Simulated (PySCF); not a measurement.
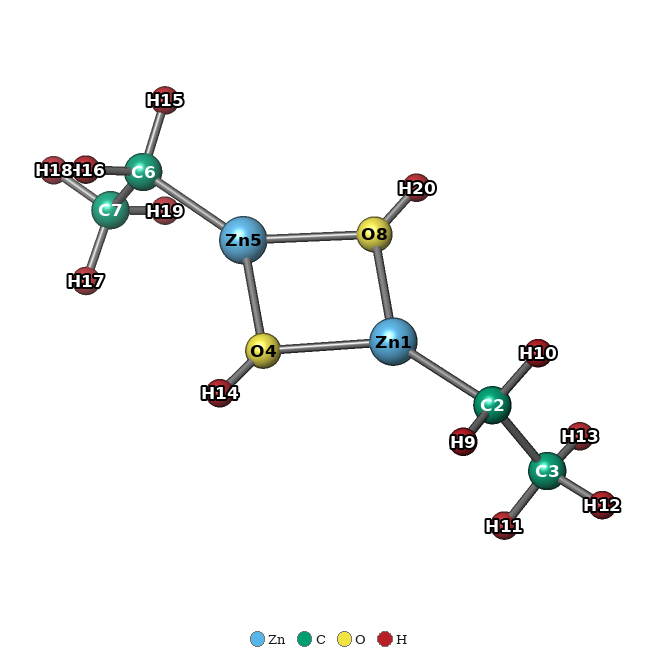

The geometry was computed by an optimisation with PBE0-D3(BJ)/def2-SVP. No frequency run is at hand to confirm it as a minimum. Method: delta-SCF UKS SCAN, pcX-2 on the ionised atom (unc-x2c-TZVPall on a metal), pcseg-1 elsewhere, spin-free X2C (PySCF 2.14.0).

Give the core-electron binding energies (to vacuum; p and d levels without spin–orbit splitting) of Zn1 2p, C2 1s, C3 1s, O4 1s.

```json
{"atom": "Zn1", "level": "2p", "binding energy (eV)": "1033.6"}
{"atom": "C2", "level": "1s", "binding energy (eV)": "289.3"}
{"atom": "C3", "level": "1s", "binding energy (eV)": "290.2"}
{"atom": "O4", "level": "1s", "binding energy (eV)": "537.4"}
```

Cost: the PySCF run behind this (20 atoms in its input) took 51 s of wall time on 2 threads of AMD EPYC 7R43, with a peak memory of 1.1 GiB. The host was shared with other jobs.
